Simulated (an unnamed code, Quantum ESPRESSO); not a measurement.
# Screening and band shifts of honeycomb GaAs, 1 layer, part 4 of 6

Aim: how honeycomb GaAs, 1 layer screens a field along its normal, and what the field does to its bands.

Quantum ESPRESSO 7.5; plane-wave DFT, LDA, GBRV ultrasoft pseudopotentials; geometry and cross-check by the unnamed code with PAW datasets.

So far. Step 6 (Ground state: field 0.1 V/Å): The dipole goes from 0.0550 to 0.0802 e Å, 0.2519 e Å per V/Å. Step 7 (Potential by pp.x): The slope in the vacuum is 0.100 eV/Å for an applied 0.10 V/Å, as it should be.

### 8. SCF with pw.x: field 0.2 V/Å

f2.in reads:

```
&control
  prefix = 'f2'
  outdir = './out'
  pseudo_dir = './pseudo'
  calculation = 'scf'
  tprnfor = .true.
  tefield = .true.
  dipfield = .true.
/
&system
  ibrav = 0
  nat = 2
  ntyp = 2
  ecutwfc = 40
  ecutrho = 200
  occupations = 'smearing'
  smearing = 'fd'
  degauss = 0.004
  edir = 3
  emaxpos = 0.97
  eopreg = 0.04
  eamp = 0.00388938
/
&electrons
  conv_thr = 1e-09
  mixing_beta = 0.4
  electron_maxstep = 120
  mixing_mode = 'plain'
  startingpot = 'file'
/
ATOMIC_SPECIES
  As  74.9216  as_lda_v1.uspp.F.UPF
  Ga  69.7230  ga_lda_v1.4.uspp.F.UPF
CELL_PARAMETERS angstrom
  4.04654151092871 0.00000000000000 -0.00000000000000
  -2.02327075546435 3.50440774593253 0.00000000000000
  -0.00000000000000 0.00000000000000 17.58000000000000
ATOMIC_POSITIONS crystal
  As  0.666666666667 0.333333333333 0.483513096955
  Ga  0.333333333333 0.666666666667 0.516486903045
K_POINTS automatic
  12 12 1 0 0 0
```

Run with:

```console
$ cp -r out/f0.save out/f2.save
$ OMP_NUM_THREADS=1 mpirun -n 4 pw.x -nk 4 -in f2.in > f2.out
```

Output:

```text
[banner, memory and clock lines left out]
Program PWSCF v.7.5 starts
[...]
number of electrons       =        24.00
     number of Kohn-Sham states=           16
     kinetic-energy cutoff     =      40.0000  Ry
     charge density cutoff     =     200.0000  Ry
[...]
number of k points=    74  Fermi-Dirac smearing, width (Ry)=  0.0040
[...]
Dense  grid:    80369 G-vectors     FFT dimensions: (  36,  36, 150)
[...]
The initial density is read from file :
[...]
negative rho (up, down):  4.102E-04 0.000E+00
[...]
Starting wfcs are   16 randomized atomic wfcs
[...]
negative rho (up, down):  4.091E-04 0.000E+00
[...]
estimated scf accuracy    <       0.00607543 Ry
[...]
negative rho (up, down):  4.092E-04 0.000E+00
[...]
estimated scf accuracy    <       0.00524638 Ry
[...]
negative rho (up, down):  4.097E-04 0.000E+00
[...]
estimated scf accuracy    <       0.00000815 Ry
[...]
negative rho (up, down):  4.101E-04 0.000E+00
[...]
estimated scf accuracy    <       0.00000219 Ry
[...]
negative rho (up, down):  4.103E-04 0.000E+00
[...]
estimated scf accuracy    <       0.00000009 Ry
[...]
negative rho (up, down):  4.104E-04 0.000E+00
[...]
estimated scf accuracy    <       0.00000002 Ry
[...]
negative rho (up, down):  4.104E-04 0.000E+00
[...]
estimated scf accuracy    <          3.0E-09 Ry
[...]
negative rho (up, down):  4.103E-04 0.000E+00
[...]
Computed dipole along edir(3) :
        Dipole                0.1990 Ry au,          0.5058 Debye
        Dipole field          0.0015 Ry au,
        E field amplitude [Ha a.u.]:  3.8894E-03
        Potential amp.        0.1533 Ry
        Total length         31.8925 bohr
[...]
the Fermi energy is    -2.7772 ev
!    total energy              =    -454.74343960 Ry
     estimated scf accuracy    <          3.8E-11 Ry
     smearing contrib. (-TS)   =      -0.00000048 Ry
     internal energy E=F+TS    =    -454.74343912 Ry
[...]
one-electron contribution =   -1029.57587881 Ry
     hartree contribution      =     513.70323567 Ry
     xc contribution           =     -78.70375316 Ry
     ewald contribution        =     139.83420942 Ry
     electric field correction =      -0.00125225 Ry
     convergence has been achieved in   8 iterations
     negative rho (up, down):  4.103E-04 0.000E+00
[...]
Total force =     0.010198     Total SCF correction =     0.000060
[...]
```

This step gave:

```
free energy                          : -6187.0997 eV
Fermi energy                         : -2.777 eV
dipole along the normal              : 0.1053 e·Å
valence top, on the run's zero       : -3.260 eV
conduction bottom, on the run's zero : -2.357 eV
gap by band count                    : 0.9038 eV
```

The dipole goes from 0.0550 to 0.1053 e Å, 0.2513 e Å per V/Å.

### 9. Electrostatic potential

f2.pot.in reads:

```
&inputpp
  prefix = 'f2'
  outdir = './out'
  filplot = 'f2.pot.dat'
  plot_num = 11
/
```

Run with:

```console
$ OMP_NUM_THREADS=1 mpirun -n 4 pp.x -in f2.pot.in > f2.pot.out
```

This step gave:

| Quantity | Value |
| --- | --- |
| slope of the potential above | 0.2000 eV/Å |
| upper vacuum line continued to the top atoms, over the valence top | 4.827 eV |
| slope of the potential below | 0.1999 eV/Å |
| lower vacuum line continued to the bottom atoms, over the valence top | 6.054 eV |

The slope in the vacuum is 0.200 eV/Å for an applied 0.20 V/Å, as it should be.

### 10. Bands along a path: field 0.2 V/Å

f2.bands.in reads:

```
&control
  prefix = 'f2.bands'
  outdir = './out'
  pseudo_dir = './pseudo'
  calculation = 'bands'
  tefield = .true.
  dipfield = .true.
/
&system
  ibrav = 0
  nat = 2
  ntyp = 2
  ecutwfc = 40
  ecutrho = 200
  occupations = 'smearing'
  smearing = 'fd'
  degauss = 0.004
  edir = 3
  emaxpos = 0.97
  eopreg = 0.04
  eamp = 0.00388938
  nbnd = 18
/
&electrons
  conv_thr = 1e-07
  mixing_beta = 0.4
  electron_maxstep = 120
  mixing_mode = 'local-TF'
/
ATOMIC_SPECIES
  As  74.9216  as_lda_v1.uspp.F.UPF
  Ga  69.7230  ga_lda_v1.4.uspp.F.UPF
CELL_PARAMETERS angstrom
  4.04654151092871 0.00000000000000 -0.00000000000000
  -2.02327075546435 3.50440774593253 0.00000000000000
  -0.00000000000000 0.00000000000000 17.58000000000000
ATOMIC_POSITIONS crystal
  As  0.666666666667 0.333333333333 0.483513096955
  Ga  0.333333333333 0.666666666667 0.516486903045
K_POINTS crystal_b
4
  0.0000000000 0.0000000000 0.0000000000 14
  0.5000000000 0.0000000000 0.0000000000 14
  0.3333333333 0.3333333333 0.0000000000 14
  0.0000000000 0.0000000000 0.0000000000 1
```

Run with:

```console
$ cp -r out/f2.save out/f2.bands.save
$ cp out/f2.xml out/f2.bands.xml
$ OMP_NUM_THREADS=1 mpirun -n 4 pw.x -nk 4 -in f2.bands.in > f2.bands.out
```

Output:

```text
[banner, memory and clock lines left out]
Program PWSCF v.7.5 starts
[citation notice left out]

[...]
bravais-lattice index     =            0
     lattice parameter (alat)  =       7.6469  a.u.
     unit-cell volume          =    1682.3413 (a.u.)^3
     number of atoms/cell      =            2
     number of atomic types    =            2
     number of electrons       =        24.00
     number of Kohn-Sham states=           18
     kinetic-energy cutoff     =      40.0000  Ry
     charge density cutoff     =     200.0000  Ry
     Exchange-correlation=  SLA  PZ   NOGX NOGC
                           (   1   1   0   0   0   0   0)

[...]
PseudoPot. # 1 for As read from file:
     ./pseudo/as_lda_v1.uspp.F.UPF
     Pseudo is Ultrasoft + core correction, Zval =  5.0
     Generated by new atomic code, or converted to UPF format
     Using radial grid of  875 points,  6 beta functions with:
                l(1) =   0
                l(2) =   0
                l(3) =   1
                l(4) =   1
                l(5) =   2
                l(6) =   2
     Q(r) pseudized with  8 coefficients,  rinner =    1.300   1.300   1.300
                                                       1.300   1.300

     PseudoPot. # 2 for Ga read from file:
     ./pseudo/ga_lda_v1.4.uspp.F.UPF
     Pseudo is Ultrasoft + core correction, Zval = 19.0
     Generated by new atomic code, or converted to UPF format
     Using radial grid of  871 points,  6 beta functions with:
                l(1) =   0
                l(2) =   0
                l(3) =   1
                l(4) =   1
                l(5) =   2
                l(6) =   2
     Q(r) pseudized with  8 coefficients,  rinner =    1.250   1.250   1.250
                                                       1.250   1.250

     atomic species   valence    mass     pseudopotential
     As                5.00    74.92160     As( 1.00)
     Ga               19.00    69.72300     Ga( 1.00)

     No symmetry found

[...]
number of k points=    43  Fermi-Dirac smearing, width (Ry)=  0.0040
[...]
Dense  grid:    80369 G-vectors     FFT dimensions: (  36,  36, 150)

     Smooth grid:    57613 G-vectors     FFT dimensions: (  32,  32, 135)

     The potential is recalculated from file :
     ./out/f2.bands.save/charge-density

     negative rho (up, down):  4.103E-04 0.000E+00

     Adding external electric field

     Computed dipole along edir(3) :
        Dipole                0.1990 Ry au,          0.5058 Debye
        Dipole field          0.0015 Ry au,

        E field amplitude [Ha a.u.]:  3.8894E-03
        Potential amp.        0.1533 Ry
        Total length         31.8925 bohr

     Starting wfcs are   16 randomized atomic wfcs +    2 random wfcs

     Band Structure Calculation
     Davidson diagonalization with overlap

     ethr =  4.17E-10,  avg # of iterations = 58.8

     End of band structure calculation

          k = 0.0000 0.0000 0.0000 (  7249 PWs)   bands (ev):

   -96.8978 -96.8013 -96.8013 -17.7546 -17.6849 -17.6849 -17.6304 -17.6304
   -14.4303  -5.7754  -3.4152  -3.4152  -2.3566   0.2669   1.6427   1.6881
     1.6881   2.2835

          k = 0.0357 0.0206 0.0000 (  7251 PWs)   bands (ev):

   -96.8979 -96.8013 -96.8013 -17.7545 -17.6851 -17.6846 -17.6305 -17.6302
   -14.4185  -5.7809  -3.6354  -3.4410  -2.1370   0.2808   1.6267   1.6835
     1.7390   2.2997

[...]
```

Band numbers count within the set of bands kept for display. The electronic bands at the labelled points (eV, zero at the highest filled level of the SCF mesh; v1 is the highest filled band, c1 the lowest empty one):

| point | v3 | v2 | v1 | c1 | c2 | c3 | c4 |
| --- | --- | --- | --- | --- | --- | --- | --- |
| Γ | -2.52 | -0.15 | -0.15 | 0.90 | 3.53 | 4.90 | 4.95 |
| M | -5.97 | -1.55 | -0.51 | 1.67 | 2.58 | 6.46 | 7.17 |
| K | -6.01 | -3.17 | 0.00 | 1.77 | 5.39 | 6.33 | 7.15 |
| Γ | -2.52 | -0.15 | -0.15 | 0.90 | 3.53 | 4.90 | 4.95 |

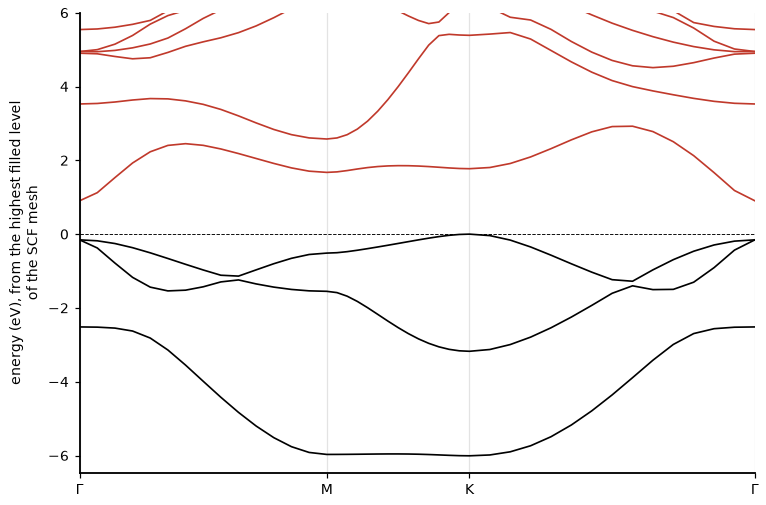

Electronic bands along the path; lines of filled and empty bands in two colours.

Upper empty bands that drop with the field can be states of the vacuum, held by the sawtooth; they depend on the cell's width.

Along this path the valence top lies at K and the conduction bottom at Γ.

### 11. Ground state: field 0.3 V/Å

f3.in, as its differences from the input of step 8:

```diff
@@ -1,3 +1,3 @@
 &control
-  prefix = 'f2'
+  prefix = 'f3'
   outdir = './out'
@@ -21,3 +21,3 @@
   eopreg = 0.04
-  eamp = 0.00388938
+  eamp = 0.00583407
 /
```

Run with:

```console
$ cp -r out/f0.save out/f3.save
$ OMP_NUM_THREADS=1 mpirun -n 4 pw.x -nk 4 -in f3.in > f3.out
```

Output:

```text
[banner, memory and clock lines left out]
Program PWSCF v.7.5 starts
[...]
number of electrons       =        24.00
     number of Kohn-Sham states=           16
     kinetic-energy cutoff     =      40.0000  Ry
     charge density cutoff     =     200.0000  Ry
[...]
number of k points=    74  Fermi-Dirac smearing, width (Ry)=  0.0040
[...]
Dense  grid:    80369 G-vectors     FFT dimensions: (  36,  36, 150)
[...]
The initial density is read from file :
[...]
negative rho (up, down):  4.102E-04 0.000E+00
[...]
Starting wfcs are   16 randomized atomic wfcs
[...]
negative rho (up, down):  4.068E-04 0.000E+00
[...]
estimated scf accuracy    <       0.01349932 Ry
[...]
negative rho (up, down):  4.073E-04 0.000E+00
[...]
estimated scf accuracy    <       0.01149798 Ry
[...]
negative rho (up, down):  4.081E-04 0.000E+00
[...]
estimated scf accuracy    <       0.00001752 Ry
[...]
negative rho (up, down):  4.090E-04 0.000E+00
[...]
estimated scf accuracy    <       0.00000485 Ry
[...]
negative rho (up, down):  4.095E-04 0.000E+00
[...]
estimated scf accuracy    <       0.00000020 Ry
[...]
negative rho (up, down):  4.097E-04 0.000E+00
[...]
estimated scf accuracy    <       0.00000003 Ry
[...]
negative rho (up, down):  4.097E-04 0.000E+00
[...]
estimated scf accuracy    <          7.4E-09 Ry
[...]
negative rho (up, down):  4.097E-04 0.000E+00
[...]
Computed dipole along edir(3) :
        Dipole                0.2465 Ry au,          0.6266 Debye
        Dipole field          0.0018 Ry au,
        E field amplitude [Ha a.u.]:  5.8341E-03
        Potential amp.        0.2547 Ry
        Total length         31.8925 bohr
[...]
the Fermi energy is    -2.7697 ev
!    total energy              =    -454.74430597 Ry
     estimated scf accuracy    <          5.4E-11 Ry
     smearing contrib. (-TS)   =      -0.00000050 Ry
     internal energy E=F+TS    =    -454.74430547 Ry
[...]
one-electron contribution =   -1029.54622837 Ry
     hartree contribution      =     513.67426002 Ry
     xc contribution           =     -78.70412415 Ry
     ewald contribution        =     139.83420942 Ry
     electric field correction =      -0.00242239 Ry
     convergence has been achieved in   8 iterations
     negative rho (up, down):  4.097E-04 0.000E+00
[...]
Total force =     0.009672     Total SCF correction =     0.000063
[...]
```

This step gave:

```
free energy                          : -6187.1115 eV
Fermi energy                         : -2.770 eV
dipole along the normal              : 0.1305 e·Å
valence top, on the run's zero       : -3.251 eV
conduction bottom, on the run's zero : -2.351 eV
gap by band count                    : 0.8996 eV
```

The dipole goes from 0.0550 to 0.1305 e Å, 0.2514 e Å per V/Å.

### 12. Potential by pp.x

f3.pot.in reads:

```
&inputpp
  prefix = 'f3'
  outdir = './out'
  filplot = 'f3.pot.dat'
  plot_num = 11
/
```

Run with:

```console
$ OMP_NUM_THREADS=1 mpirun -n 4 pp.x -in f3.pot.in > f3.pot.out
```

Numbers from this step:

| Item | Value |
| --- | --- |
| slope of the potential above | 0.3000 eV/Å |
| upper vacuum line continued to the top atoms, over the valence top | 4.701 eV |
| slope of the potential below | 0.2999 eV/Å |
| lower vacuum line continued to the bottom atoms, over the valence top | 6.191 eV |

The slope in the vacuum is 0.300 eV/Å for an applied 0.30 V/Å, as it should be.

Each curve counts from the valence top of its own run.

The potential energy (potential at 0 V/Å) oscillates, so the rows of the table below give means over windows of 2 Å about each position, cut where the curve ends. Its maxima inside the range that stand out by 2 % of the span (Å: eV): 8.4: 17.6. Its minima: 7.9: 0.654, 9.1: -7.99.

The runs together. Table of potential energy by z; means over each step:

| z (Å) | potential at 0 V/Å (eV) | potential at 0.1 V/Å (eV) | potential at 0.2 V/Å (eV) | potential at 0.3 V/Å (eV) |
| --- | --- | --- | --- | --- |
| 0 | 5.77 | 5.14 | 4.51 | 3.88 |
| 2 | 5.79 | 5.27 | 4.75 | 4.24 |
| 4 | 5.79 | 5.47 | 5.15 | 4.84 |
| 6 | 5.67 | 5.55 | 5.43 | 5.31 |
| 8 | 6.63 | 6.63 | 6.62 | 6.61 |
| 10 | 0.481 | 0.503 | 0.526 | 0.549 |
| 12 | 5.05 | 5.21 | 5.38 | 5.55 |
| 14 | 5.08 | 5.45 | 5.81 | 6.18 |
| 16 | 5.08 | 5.65 | 6.21 | 6.78 |

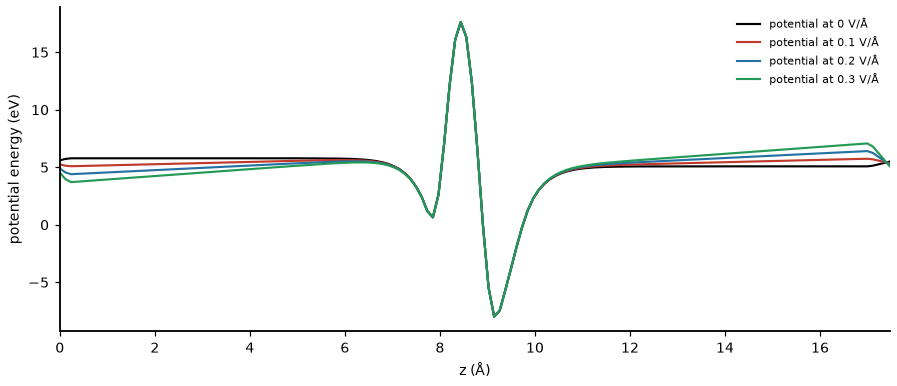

Potential energy, plotted against z.

### 13. Bands along a path: field 0.3 V/Å

f3.bands.in, as its differences from the input of step 10:

```diff
@@ -1,3 +1,3 @@
 &control
-  prefix = 'f2.bands'
+  prefix = 'f3.bands'
   outdir = './out'
@@ -20,3 +20,3 @@
   eopreg = 0.04
-  eamp = 0.00388938
+  eamp = 0.00583407
   nbnd = 18
```

Run with:

```console
$ cp -r out/f3.save out/f3.bands.save
$ cp out/f3.xml out/f3.bands.xml
$ OMP_NUM_THREADS=1 mpirun -n 4 pw.x -nk 4 -in f3.bands.in > f3.bands.out
```

Output:

```text
[banner, memory and clock lines left out]
Program PWSCF v.7.5 starts
[citation notice left out]

[...]
bravais-lattice index     =            0
     lattice parameter (alat)  =       7.6469  a.u.
     unit-cell volume          =    1682.3413 (a.u.)^3
     number of atoms/cell      =            2
     number of atomic types    =            2
     number of electrons       =        24.00
     number of Kohn-Sham states=           18
     kinetic-energy cutoff     =      40.0000  Ry
     charge density cutoff     =     200.0000  Ry
     Exchange-correlation=  SLA  PZ   NOGX NOGC
                           (   1   1   0   0   0   0   0)

[...]
PseudoPot. # 1 for As read from file:
     ./pseudo/as_lda_v1.uspp.F.UPF
     Pseudo is Ultrasoft + core correction, Zval =  5.0
     Generated by new atomic code, or converted to UPF format
     Using radial grid of  875 points,  6 beta functions with:
                l(1) =   0
                l(2) =   0
                l(3) =   1
                l(4) =   1
                l(5) =   2
                l(6) =   2
     Q(r) pseudized with  8 coefficients,  rinner =    1.300   1.300   1.300
                                                       1.300   1.300

     PseudoPot. # 2 for Ga read from file:
     ./pseudo/ga_lda_v1.4.uspp.F.UPF
     Pseudo is Ultrasoft + core correction, Zval = 19.0
     Generated by new atomic code, or converted to UPF format
     Using radial grid of  871 points,  6 beta functions with:
                l(1) =   0
                l(2) =   0
                l(3) =   1
                l(4) =   1
                l(5) =   2
                l(6) =   2
     Q(r) pseudized with  8 coefficients,  rinner =    1.250   1.250   1.250
                                                       1.250   1.250

     atomic species   valence    mass     pseudopotential
     As                5.00    74.92160     As( 1.00)
     Ga               19.00    69.72300     Ga( 1.00)

     No symmetry found

[...]
number of k points=    43  Fermi-Dirac smearing, width (Ry)=  0.0040
[...]
Dense  grid:    80369 G-vectors     FFT dimensions: (  36,  36, 150)

     Smooth grid:    57613 G-vectors     FFT dimensions: (  32,  32, 135)

     The potential is recalculated from file :
     ./out/f3.bands.save/charge-density

     negative rho (up, down):  4.097E-04 0.000E+00

     Adding external electric field

     Computed dipole along edir(3) :
        Dipole                0.2465 Ry au,          0.6266 Debye
        Dipole field          0.0018 Ry au,

        E field amplitude [Ha a.u.]:  5.8341E-03
        Potential amp.        0.2547 Ry
        Total length         31.8925 bohr

     Starting wfcs are   16 randomized atomic wfcs +    2 random wfcs

     Band Structure Calculation
     Davidson diagonalization with overlap

     ethr =  4.17E-10,  avg # of iterations = 58.1

     End of band structure calculation

          k = 0.0000 0.0000 0.0000 (  7249 PWs)   bands (ev):

   -96.8872 -96.7904 -96.7904 -17.7437 -17.6739 -17.6739 -17.6194 -17.6194
   -14.4182  -5.7590  -3.4034  -3.4034  -2.3514   0.3023   1.3187   1.7006
     1.7006   2.2100

          k = 0.0357 0.0206 0.0000 (  7251 PWs)   bands (ev):

   -96.8872 -96.7904 -96.7903 -17.7435 -17.6741 -17.6736 -17.6196 -17.6193
   -14.4064  -5.7645  -3.6246  -3.4293  -2.1309   0.3165   1.3306   1.6672
     1.7516   2.2257

[...]
```

Band numbers count within the set of bands kept for display. Electronic bands along the path, in eV, zero at the highest filled level of the SCF mesh; v1 is the highest filled band, c1 the lowest empty one:

| point | v3 | v2 | v1 | c1 | c2 | c3 | c4 |
| --- | --- | --- | --- | --- | --- | --- | --- |
| Γ | -2.51 | -0.15 | -0.15 | 0.90 | 3.55 | 4.57 | 4.95 |
| M | -5.97 | -1.55 | -0.51 | 1.68 | 2.59 | 6.48 | 7.10 |
| K | -6.00 | -3.17 | 0.00 | 1.79 | 5.40 | 6.33 | 7.17 |
| Γ | -2.51 | -0.15 | -0.15 | 0.90 | 3.55 | 4.57 | 4.95 |

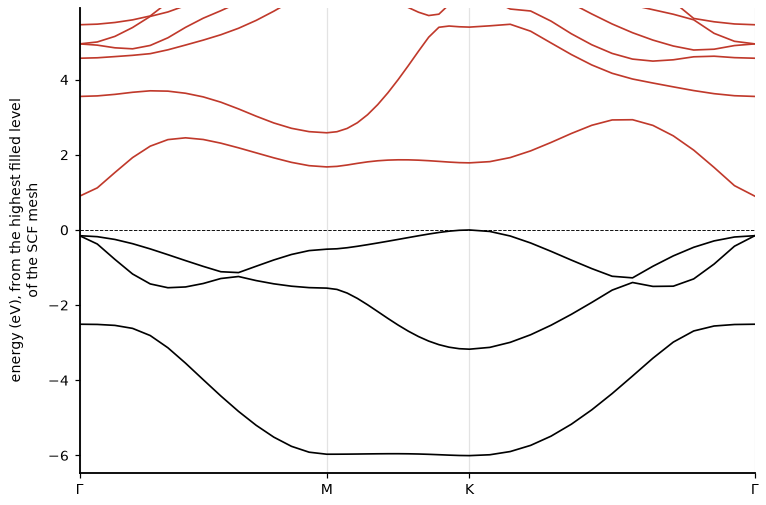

Electronic bands along the path; lines of filled and empty bands in two colours.

Upper empty bands that drop with the field can be states of the vacuum, held by the sawtooth; they depend on the cell's width.

Along this path the valence top lies at K and the conduction bottom at Γ.

(Continued in part 5 of 6.)

[Logs are printed without paths, hosts, clocks, repeated set-up lines and the standing remarks that a program may print on its own settings, such as how far it seeks lower states.]

[Hosts, paths, dates, database ids (printed as entryN), source tags and the programs' standing remarks are cut or masked in the printed files.]

[Maps of the electrostatic potential energy from the unnamed code leave out the sawtooth potential of an applied field or a dipole correction, so their vacuum need not be flat; planar profiles and work functions include it.]
